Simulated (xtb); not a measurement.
## Geometry relaxation, with input and output: C2H6Ge2N (part 1 of 3)

The run: geometry relaxation of C2H6Ge2N, multiplicity 2, SMILES N#[C][GeH][CH2][GeH3]. Method and program: GFN2-xTB (xtb 6.7.1).

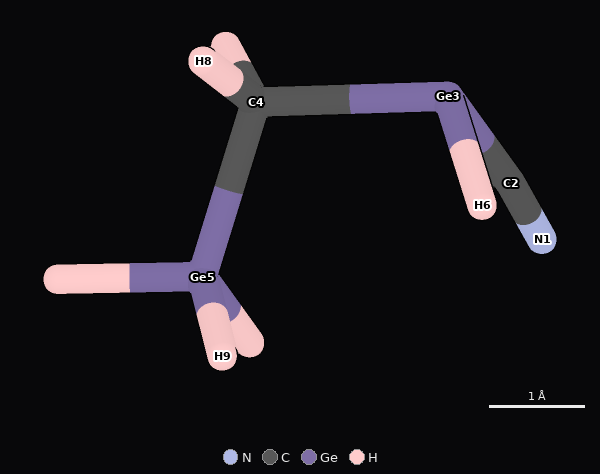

**Figure 1.** The input geometry (stick view, seen at a tilt; atoms are numbered from 1 in the order of the input). Sticks mark near contacts.

Input (coord)
```
$coord
     -5.078449987319      2.983820859000     -0.549475665257  n
     -3.808119394562      2.151963418940      0.886659497674  c
     -1.318972143205      0.744287531445      3.268054565405  ge
      0.283988042009     -2.022403795836      1.084324850310  c
      1.710542293489     -0.523038396774     -1.919867256314  ge
      0.671306308512      3.133902907818      3.384782948123  h
     -1.044073683856     -3.540912120540      0.572341351365  h
      1.910909954483     -2.955191508212      2.148486322871  h
      3.915758194621      1.342159082754     -1.346713322715  h
      0.071356058466      0.608680784742     -3.541479038377  h
      3.160755916049     -2.547879939310     -3.339221651259  h
$end
```

Command:
```bash
xtb coord --uhf 1 --gfn 2 --opt normal --parallel 1 | tee xtb.out
```

Log
```
* xtb version 6.7.1
   ID    Z sym.   atoms
    1    7 n      1
    2    6 c      2, 4
    3   32 ge     3, 5
    4    1 h      6-11

           -------------------------------------------------
          |                Calculation Setup                |
           -------------------------------------------------

          program call               : xtb coord --uhf 1 --gfn 2 --opt normal --parallel 1
          coordinate file            : coord
          omp threads                :                     1

           -------------------------------------------------
          |                 G F N 2 - x T B                 |
           -------------------------------------------------

      * Hamiltonian:
        H0-scaling (s, p, d)           1.850000    2.230000    2.230000
        zeta-weighting                 0.500000
      * Dispersion:
        s8                             2.700000
        a1                             0.520000
        a2                             5.000000
        s9                             5.000000
      * Repulsion:
        kExp                           1.500000    1.000000
        rExp                           1.000000
      * Coulomb:
        alpha                          2.000000
        third order                    shell-resolved
        anisotropic                    true
        a3                             3.000000
        a5                             4.000000
        cn-shift                       1.200000
        cn-exp                         4.000000
        max-rad                        5.000000

          ...................................................
          :                      SETUP                      :
          :.................................................:
          :  # basis functions                  38          :
          :  # atomic orbitals                  36          :
          :  # shells                           18          :
          :  # electrons                        27          :
          :  max. iterations                   250          :
          :  Hamiltonian                  GFN2-xTB          :
          :  restarted?                      false          :
          :  GBSA solvation                  false          :
          :  PC potential                    false          :
          :  electronic temp.          300.0000000     K    :
          :  accuracy                    1.0000000          :
          :  -> integral cutoff          0.2500000E+02      :
          :  -> integral neglect         0.1000000E-07      :
          :  -> SCF convergence          0.1000000E-05 Eh   :
          :  -> wf. convergence          0.1000000E-03 e    :
          :  Broyden damping             0.4000000          :
          :  net charge                          0          :
          :  unpaired electrons                  1          :
          ...................................................

 iter      E             dE          RMSdq      gap      omega  full diag
   1    -13.5548333 -0.135548E+02  0.676E+00    3.81       0.0  T
   2    -13.3178041  0.237029E+00  0.111E+01    0.75       1.0  T
   3    -14.1071290 -0.789325E+00  0.576E+00    2.73       1.0  T
   4    -14.1409248 -0.337958E-01  0.482E+00    2.91       1.0  T
   5    -14.1810740 -0.401492E-01  0.201E+00    3.70       1.0  T
   6    -14.1937670 -0.126930E-01  0.749E-01    3.67       1.0  T
   7    -14.1937737 -0.669167E-05  0.596E-01    3.66       1.0  T
   8    -14.1941741 -0.400383E-03  0.166E-01    3.62       1.0  T
   9    -14.1943989 -0.224803E-03  0.615E-02    3.63       1.0  T
  10    -14.1944065 -0.768505E-05  0.309E-02    3.65       1.0  T
  11    -14.1944100 -0.340833E-05  0.137E-02    3.64       2.2  T
  12    -14.1944101 -0.150934E-06  0.434E-03    3.64       6.9  T
  13    -14.1944101 -0.388076E-07  0.187E-03    3.64      16.1  T
  14    -14.1944102 -0.127941E-07  0.796E-04    3.64      37.9  T
  15    -14.1944102 -0.127811E-08  0.223E-04    3.64     135.1  T

   *** convergence criteria satisfied after 15 iterations ***

         #    Occupation            Energy/Eh            Energy/eV
      -------------------------------------------------------------
         1        2.0000           -0.6575519             -17.8929
       ...           ...                  ...                  ...
         8        2.0000           -0.4926989             -13.4070
         9        2.0000           -0.4572152             -12.4415
        10        2.0000           -0.4518839             -12.2964
        11        2.0000           -0.4416721             -12.0185
        12        2.0000           -0.4335594             -11.7978
        13        2.0000           -0.4159239             -11.3179
        14        1.0000           -0.3605518              -9.8111 (HOMO)
        15                         -0.2267252              -6.1695 (LUMO)
        16                         -0.2185437              -5.9469
        17                         -0.1623545              -4.4179
        18                         -0.1338543              -3.6424
        19                         -0.1255628              -3.4167
       ...                                ...                  ...
        36                          1.4042088              38.2105
      -------------------------------------------------------------
                  HL-Gap            0.1338265 Eh            3.6416 eV
             Fermi-level           -0.3409382 Eh           -9.2774 eV

 SCC (total)                   0 d,  0 h,  0 min,  0.016 sec
 SCC setup                      ...        0 min,  0.000 sec (  1.500%)
 Dispersion                     ...        0 min,  0.000 sec (  0.667%)
 classical contributions        ...        0 min,  0.000 sec (  0.208%)
 integral evaluation            ...        0 min,  0.003 sec ( 15.865%)
 iterations                     ...        0 min,  0.009 sec ( 54.203%)
 molecular gradient             ...        0 min,  0.004 sec ( 25.571%)
 printout                       ...        0 min,  0.000 sec (  1.847%)

         :::::::::::::::::::::::::::::::::::::::::::::::::::::
         ::                     SUMMARY                     ::
         :::::::::::::::::::::::::::::::::::::::::::::::::::::
         :: total energy             -13.982970933446 Eh    ::
         :: gradient norm              0.193611300612 Eh/a0 ::
         :: HOMO-LUMO gap              3.641605058197 eV    ::
         ::.................................................::
         :: SCC energy               -14.194394931867 Eh    ::
         :: -> isotropic ES           -0.001452037446 Eh    ::
         :: -> anisotropic ES          0.002592956950 Eh    ::
         :: -> anisotropic XC          0.017902785205 Eh    ::
         :: -> dispersion             -0.007942046444 Eh    ::
         :: repulsion energy           0.211423998421 Eh    ::
         :: add. restraining           0.000000000000 Eh    ::
         :: total charge               0.000000000000 e     ::
         :::::::::::::::::::::::::::::::::::::::::::::::::::::

      -----------------------------------------------------------
     |                   =====================                   |
     |                        A N C O P T                        |
     |                   =====================                   |
     |               Approximate Normal Coordinate               |
     |                Rational Function Optimizer                |
      -----------------------------------------------------------
      -----------------------------------------------------------
     |                   =====================                   |
     |                        A N C O P T                        |
     |                   =====================                   |
     |               Approximate Normal Coordinate               |
     |                Rational Function Optimizer                |
      -----------------------------------------------------------

          ...................................................
          :                      SETUP                      :
          :.................................................:
          :   optimization level            normal          :
          :   max. optcycles                   200          :
          :   ANC micro-cycles                  20          :
          :   degrees of freedom                27          :
          :.................................................:
          :   RF solver                   davidson          :
          :   write xtbopt.log                true          :
          :   linear?                        false          :
          :   energy convergence         0.5000000E-05 Eh   :
          :   grad. convergence          0.1000000E-02 Eh/α :
          :   maxmium RF displ.          1.0000000          :
          :   Hlow (freq-cutoff)         0.1000000E-01      :
          :   Hmax (freq-cutoff)         5.0000000          :
          :   S6 in model hess.         20.0000000          :
          ...................................................

generating ANC from exact Hessian ...
Using Lindh-Hessian (1995)
 Shifting diagonal of input Hessian by    1.0191533484661902E-002
 Lowest  eigenvalues of input Hessian
    0.000000    0.000000    0.010000    0.000000    0.000000    0.000000
    0.000000    0.010377    0.010618    0.011089    0.013448    0.014243
    0.015414    0.018115    0.019459    0.024180    0.027982    0.031215
 Highest eigenvalues
    0.419430    0.570018    0.762944    0.865273    0.945054    2.493616

........................................................................
.............................. CYCLE    1 ..............................
........................................................................

 iter      E             dE          RMSdq      gap      omega  full diag
   1    -14.1944102 -0.141944E+02  0.747E-05    3.64       0.0  T
   2    -14.1944102  0.425260E-11  0.767E-05    3.64     393.0  T
   3    -14.1944102 -0.159535E-10  0.338E-05    3.64     890.8  T
     SCC iter.                  ...        0 min,  0.003 sec
     gradient                   ...        0 min,  0.004 sec
 * total energy  :   -13.9829709 Eh     change       -0.1357900E-09 Eh
   gradient norm :     0.1936093 Eh/α   predicted     0.0000000E+00 (-100.00%)
   displ. norm   :     0.2862364 α      lambda       -0.2912992E-01
   maximum displ.:     0.1262802 α      in ANC's #15, #10, #24, ...

........................................................................
.............................. CYCLE    2 ..............................
........................................................................

 iter      E             dE          RMSdq      gap      omega  full diag
   1    -14.1650356 -0.141650E+02  0.116E+00    3.29       0.0  T
   2    -14.1653493 -0.313721E-03  0.736E-01    3.41       1.0  T
   3    -14.1650904  0.258897E-03  0.295E-01    3.35       1.0  T
   4    -14.1653717 -0.281290E-03  0.107E-01    3.40       1.0  T
   5    -14.1654139 -0.421938E-04  0.644E-02    3.40       1.0  T
   6    -14.1654279 -0.140089E-04  0.271E-02    3.39       1.1  T
   7    -14.1654289 -0.102899E-05  0.176E-02    3.39       1.7  T
   8    -14.1654300 -0.109021E-05  0.428E-03    3.39       7.0  T
   9    -14.1654301 -0.250768E-07  0.182E-03    3.39      16.6  T
  10    -14.1654301 -0.201579E-07  0.988E-04    3.39      30.5  T
  11    -14.1654301 -0.178349E-08  0.353E-04    3.39      85.3  T
     SCC iter.                  ...        0 min,  0.004 sec
     gradient                   ...        0 min,  0.002 sec
 * total energy  :   -13.9979537 Eh     change       -0.1498276E-01 Eh
   gradient norm :     0.0419855 Eh/α   predicted    -0.1575830E-01 (   5.18%)
   displ. norm   :     0.1705067 α      lambda       -0.2735912E-02
   maximum displ.:     0.0811664 α      in ANC's #2, #7, #4, ...

........................................................................
.............................. CYCLE    3 ..............................
........................................................................

 iter      E             dE          RMSdq      gap      omega  full diag
   1    -14.1737297 -0.141737E+02  0.612E-01    3.36       0.0  T
   2    -14.1737783 -0.485825E-04  0.334E-01    3.36       1.0  T
   3    -14.1735907  0.187586E-03  0.248E-01    3.36       1.0  T
   4    -14.1738145 -0.223747E-03  0.448E-02    3.37       1.0  T
   5    -14.1738185 -0.403447E-05  0.425E-02    3.36       1.0  T
   6    -14.1738247 -0.617948E-05  0.759E-03    3.36       4.0  T
   7    -14.1738247 -0.260789E-07  0.679E-03    3.36       4.4  T
   8    -14.1738248 -0.806946E-07  0.455E-03    3.36       6.6  T
   9    -14.1738248 -0.260094E-07  0.214E-03    3.36      14.1  T
  10    -14.1738248 -0.961640E-08  0.749E-04    3.36      40.3  T
  11    -14.1738248 -0.631054E-09  0.135E-04    3.36     223.1  T
     SCC iter.                  ...        0 min,  0.003 sec
     gradient                   ...        0 min,  0.002 sec
 * total energy  :   -13.9994309 Eh     change       -0.1477187E-02 Eh
   gradient norm :     0.0128791 Eh/α   predicted    -0.1407727E-02 (  -4.70%)
   displ. norm   :     0.2120128 α      lambda       -0.1076622E-02
   maximum displ.:     0.1552814 α      in ANC's #7, #3, #5, ...
```

Cost: the xtb run behind this (11 atoms in its input) took 0.14 s of wall time on one thread of Intel Xeon at 2.7 GHz. The host was shared, so the time is rough.
